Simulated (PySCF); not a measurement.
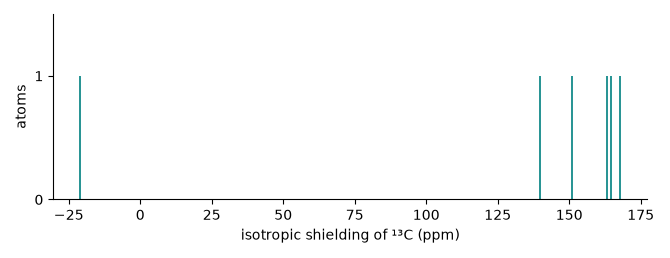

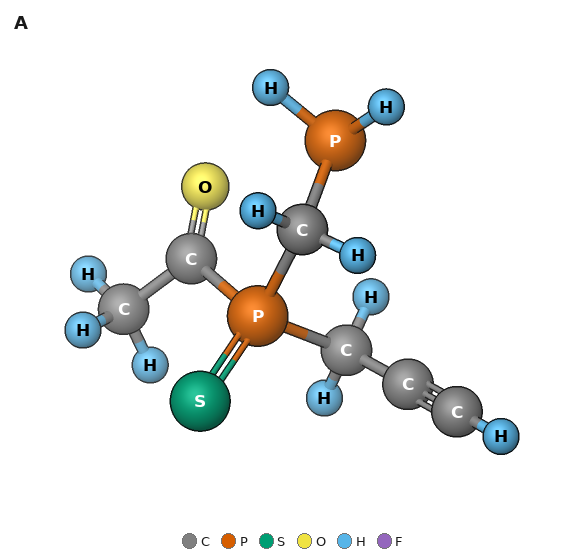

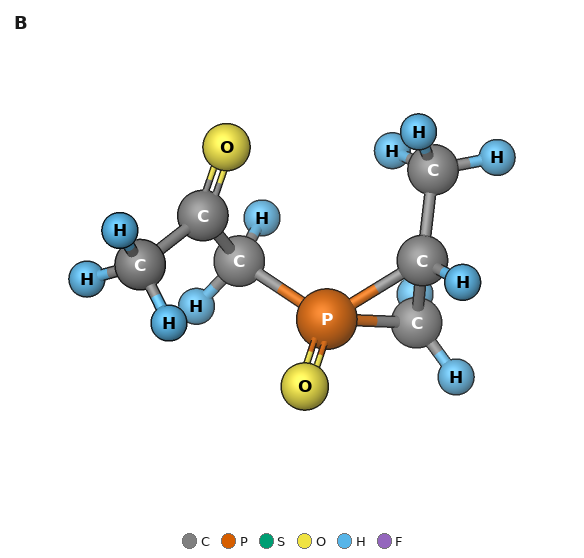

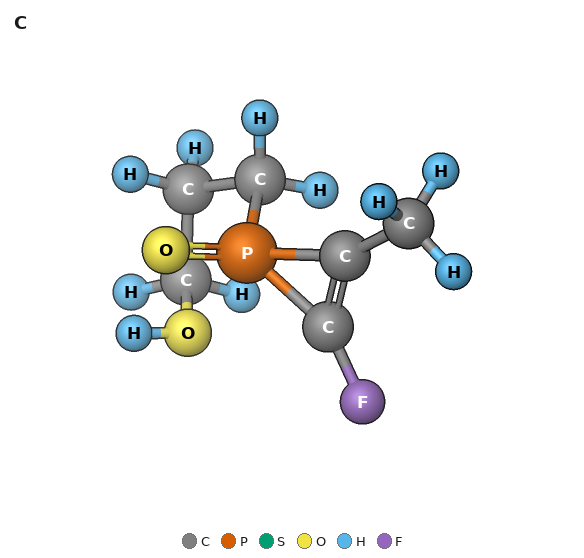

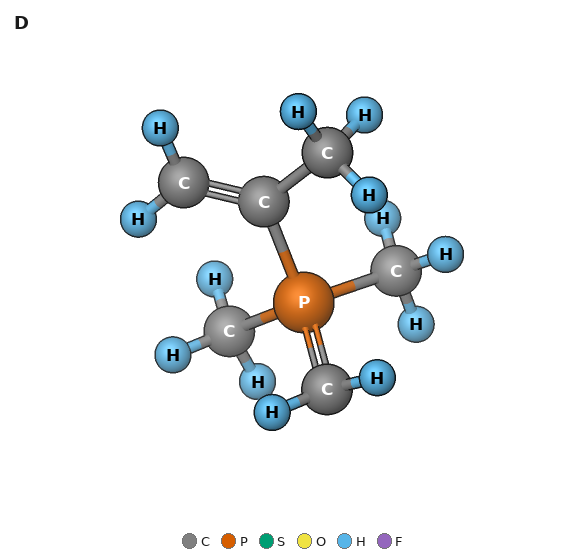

The sticks are computed shieldings of one of the molecules, for one fixed geometry (GFN2-xTB) with near-equal lines merged to their mean. Low shielding means a high chemical shift. Method: GIAO PBE0/pcSseg-1 NMR shielding, non-relativistic, gas phase (PySCF 2.14.0).

> Which molecule gives this pattern?

B, `CC(=O)C[P@@]1(=O)C[C@H]1C`. Its 6 C atoms give lines at −21.0, 139.8, 151.0, 163.1, 164.7, 167.8 ppm.

The geometry is semi-empirical. Around P such bond lengths and angles can be off by a tenth of an ångström or more and by several degrees, and values that hang on the shape move with them.

Time and hardware: 4 timed runs behind this (PBE0/pcSseg-1 NMR shielding; inputs of 20 atoms) needed 33 to 84 s of wall time each, on one thread of Arm Neoverse V1. The hosts were shared with other jobs, which can slow a run.
